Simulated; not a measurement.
# puckered PAs monolayer: dipole of the cell against applied field, fitted and tested on a withheld row

System: puckered PAs monolayer, 2 P and 2 As in the cell. Cell as run: a = 4.387, b = 3.521, c = 20.469 Å, angles 90.0, 90.0, 90.0°, 4 atoms. From the study “Puckered PAs monolayer in a perpendicular field”.

Method: plane-wave DFT, PBE-D3(BJ), built-in PAW; response to a field along the normal, atoms held. The program's warnings: xc potential rough in thin density. Semilocal functionals give gaps that are too small, and excitons are not included. The field series itself is without spin-orbit coupling.

Results; the value marked ? is withheld:

```
applied field (V/Å)  dipole of the cell (e·Å)
              -0.05                   -0.0208
                  0                    0.0000
               0.05                         ?
                0.1                    0.0417
                0.2                    0.0833
                0.3                    0.1251
```

**Question.** Fit the rows given and predict the dipole of the cell at applied field = 0.05 V/Å.

**Law.** In a weak field the induced dipole is proportional to the field, so the points should lie on a straight line whose intercept is the permanent dipole. In symbols, p = c0 + c1 F, with dipole of the cell in e·Å.

**Fit.** Least squares on 5 rows: the means are 0.11 for F and 0.04586 for the value; the sums about the means are Sxx = 0.082 and Sxy = 0.034177. So c1 = Sxy/Sxx = 0.416793 and c0 = 0.04586 − c1 × 0.11 = 1.2805e-5.

```
applied field (V/Å)  computed       fit  computed − fit
              -0.05   -0.0208  -0.02083         0.00003
                  0    0.0000   0.00001        -0.00001
                0.1    0.0417   0.04169         0.00001
                0.2    0.0833   0.08337        -0.00007
                0.3    0.1251   0.12505         0.00005
```

The slope, 0.417 e Å²/V, is the response of the cell; times 14.40 eV Å it is a polarisability volume α of 6 Å³. Over the cell's area of 15.44 Å², 4πα/A = 4.88 Å, which in a slab model is d (1 − 1/ε).

**Prediction.** At applied field = 0.05 V/Å the law predicts 0.02085 e·Å. The computed value is 0.0208 e·Å, within one unit of its last digit of the prediction. The row lies between fitted rows, so this is an interpolation. The miss is of the size of the rounding of the printed values.

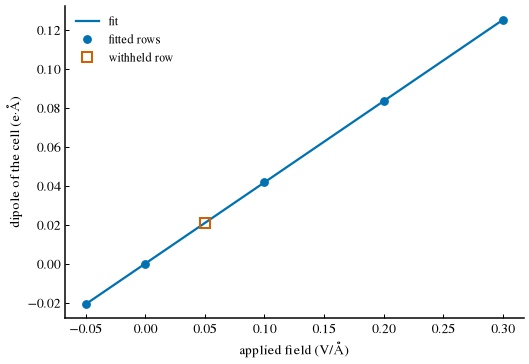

The rows, the fitted law and the withheld row.

Wall times in the study that this comes from, which may hold more runs than are used here (PBE-D3(BJ), AsP, 4 atoms, k-mesh 10×12×1, cutoff 420 eV), all on 2 threads of Intel Xeon Platinum 8375C at 2.90GHz (Ice Lake), shared host:

| run | runs | wall time |
| --- | --- | --- |
| SCF, bands and DOS | 2 | 59 to 66 s each |
| SCF and bands | 4 | 30 to 39 s each |

[Logs are printed without paths, hosts, clocks, repeated set-up lines and the standing remarks that a program may print on its own settings, such as how far it seeks lower states.]

[Hosts, paths, dates, database ids (printed as entryN), source tags and the programs' standing remarks are cut or masked in the printed files.]

[Maps of the electrostatic potential energy from the program leave out the sawtooth potential of an applied field or a dipole correction, so their vacuum need not be flat; planar profiles and work functions include it.]
